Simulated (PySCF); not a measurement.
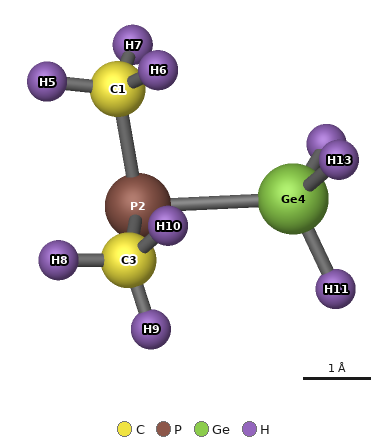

The input geometry (ball-and-stick view, seen at a tilt; atoms are numbered from 1 in the order of the input). Sticks mark near contacts.

Excited-state calculation, with input and output: C$_{2}$H$_{9}$GeP

C$_{2}$H$_{9}$GeP, computed with TDDFT PBE0/def2-SVPD, vertical, gas phase, core orbitals frozen in the response (PySCF 2.14.0).

The geometry comes from this level: GFN2-xTB.

## The program's output
```
coarse grid: 46440 points
cycle   1  E = -2499.0347226794  dE = -5.619e-01  |g| = 4.498e-01  |ddm| = 4.114e+00
cycle   2  E = -2499.0233717263  dE =  1.135e-02  |g| = 5.056e-01  |ddm| = 9.031e-01
cycle   3  E = -2499.0691242667  dE = -4.575e-02  |g| = 3.487e-02  |ddm| = 5.284e-01
cycle   4  E = -2499.0695284989  dE = -4.042e-04  |g| = 1.159e-02  |ddm| = 8.198e-02
cycle   5  E = -2499.0695730712  dE = -4.457e-05  |g| = 1.929e-03  |ddm| = 2.207e-02
cycle   6  E = -2499.0695738292  dE = -7.580e-07  |g| = 5.130e-04  |ddm| = 4.658e-03
final grid: 95728 points
cycle   7  E = -2499.0695529932  dE = -5.229e-08  |g| = 5.214e-04  |ddm| = 4.335e-03
cycle   8  E = -2499.0695529902  dE =  3.086e-09  |g| = 5.725e-04  |ddm| = 1.211e-03
cycle   9  E = -2499.0695530421  dE = -5.195e-08  |g| = 3.585e-05  |ddm| = 5.596e-04
cycle  10  E = -2499.0695530425  dE = -3.965e-10  |g| = 3.751e-06  |ddm| = 7.477e-05
```

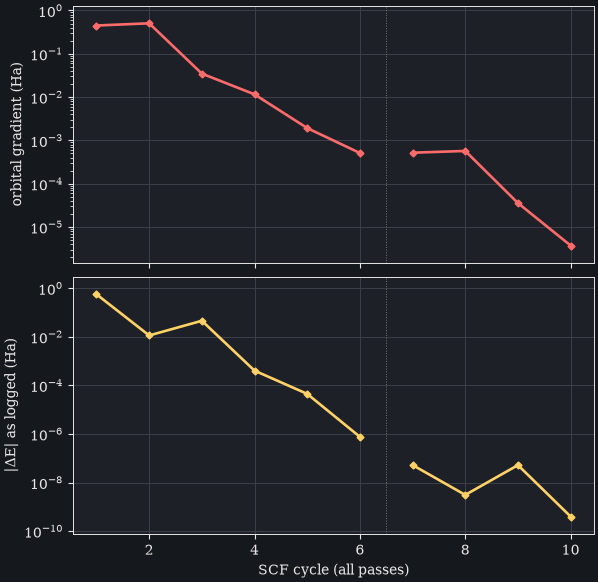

Convergence of the self-consistent field: orbital gradient and size of the energy change against the SCF cycle. The dotted line marks the change from a coarse to the final integration grid. The first 6 cycles use a coarse grid, the final grid takes over at cycle 7, and the field converges after 10 cycles in all.

```
converged SCF energy = -2499.0695530425

Static polarisability (au): isotropic 85.834, principal 74.676 83.144 99.683

Singlet excitations
state   eV       nm        f      main configurations
  1   5.7899    214.1   0.15881   H->L 0.88, H->L+1 0.08
  2   5.9603    208.0   0.02058   H->L+2 0.97
  3   6.2580    198.1   0.05397   H->L+1 0.91
  4   6.6672    186.0   0.00731   H->L+3 0.97
  5   7.1579    173.2   0.00893   H->L+4 0.95
  6   7.3561    168.5   0.02710   H->L+5 0.75, H-1->L 0.23

Triplet excitations (Tamm-Dancoff, eV): 4.6885 5.2159
```

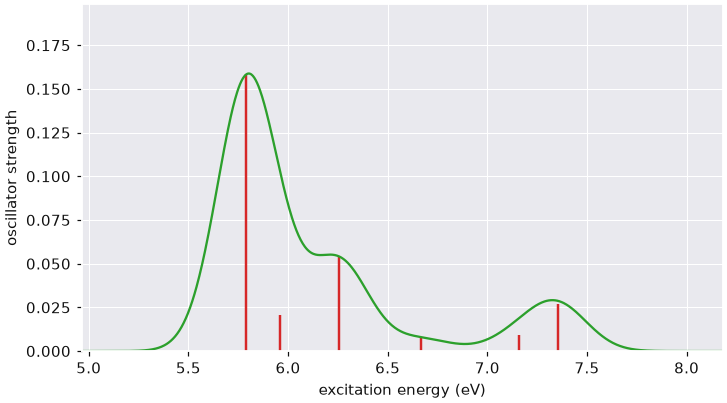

Computed excitations as sticks (degenerate states added up, dark ones marked on the axis), with a Gaussian envelope of 0.35 eV full width at half maximum, scaled to the tallest. Of the 6 states the lowest lies at 5.79 eV (f = 0.159); the strongest line is at 5.79 eV, or 214 nm (f = 0.159).

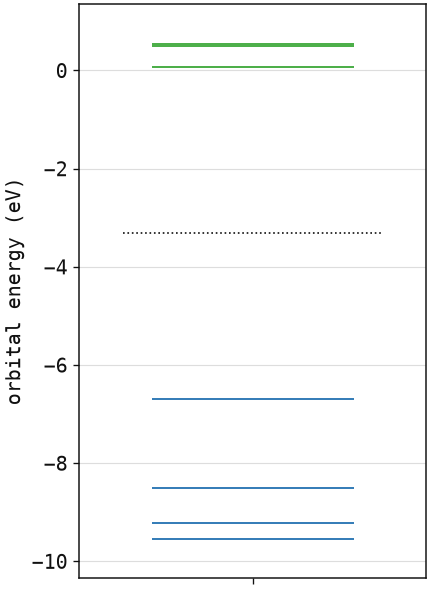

Orbital energies near the frontier; the dotted line parts filled from empty levels, and levels within 0.02 eV of each other stand side by side. Highest filled −6.70 eV, lowest empty 0.07 eV, 6.77 eV apart.

This output came from the following input.

## Input file
```
{"job": {"kind": "uv", "xc": "PBE0", "basis": "def2-SVPD", "nstates": 6, "ntriplets": 2}, "charge": 0, "multiplicity": 1}
C     -0.401777     1.577258    -0.459336
P     -0.288810    -0.214354    -0.926896
C     -1.431997    -0.903567     0.361272
Ge     1.706177    -0.682947     0.164428
H     -1.380052     1.955101    -0.753270
H     -0.266164     1.728805     0.610215
H      0.359079     2.133886    -1.003499
H     -2.454662    -0.633394     0.101915
H     -1.352647    -1.989176     0.360546
H     -1.202860    -0.524422     1.355814
H      2.018379    -2.150816     0.189225
H      2.891834    -0.050541    -0.504167
H      1.799111    -0.245347     1.607434
```

The first line tells a small driver script what to run in PySCF; the rest is the geometry in Å.

Command:
```bash
OMP_NUM_THREADS=1 python <driver script> task.json out
```

## Results in brief

```tsv
quantity	value
outcome	converged
total energy	−2499.069553 hartree
HOMO	−6.70 eV
LUMO	0.07 eV
dipole moment	1.47 D
mean polarisability	85.83 a.u.
lowest singlet excitation	5.79 eV
hardware	1 CPU thread, shared host
wall time	16 s
peak memory	0.71 GiB
```

## Remarks

Spin–orbit coupling is left out, which matters for the heavy atoms.

Hardware: one thread of Arm Neoverse V1. The machine was shared with other jobs.
